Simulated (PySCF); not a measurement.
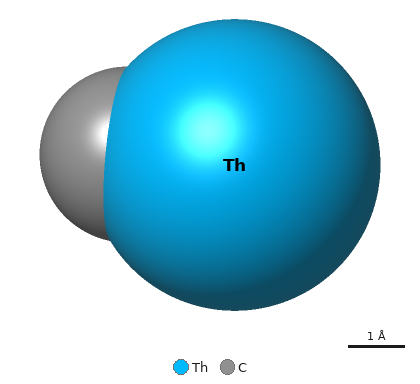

A diatomic species, drawn at its PBE0/ANO-RCC-VDZP (UKS) bond length. Charge 0, triplet. Singly occupied orbitals: σ↑↑. Program: PySCF 2.14.0; spin-free X2C-1e, Gaussian nucleus.

Give the equilibrium distance, the harmonic wavenumber and the dissociation energy to ground-configuration atoms with CCSD/ANO-RCC-VDZP (UHF); PBE/ANO-RCC-VDZP (UKS); PBE0/ANO-RCC-VDZP (UKS); r2SCAN/ANO-RCC-VDZP (UKS); r2SCANh/ANO-RCC-VDZP (UKS); revPBE/ANO-RCC-VDZP (UKS).

The species is CTh.

```csv
level,r_e (Å),ω_e (cm⁻¹),D_e (eV)
CCSD/ANO-RCC-VDZP (UHF),1.986,872,4.37
PBE/ANO-RCC-VDZP (UKS),1.994,829,5.61
PBE0/ANO-RCC-VDZP (UKS),1.973,871,5.19
r2SCAN/ANO-RCC-VDZP (UKS),1.985,849,5.15
r2SCANh/ANO-RCC-VDZP (UKS),1.979,863,5.02
revPBE/ANO-RCC-VDZP (UKS),1.999,822,5.34
```

The run warned: the curve is not smooth near the minimum.
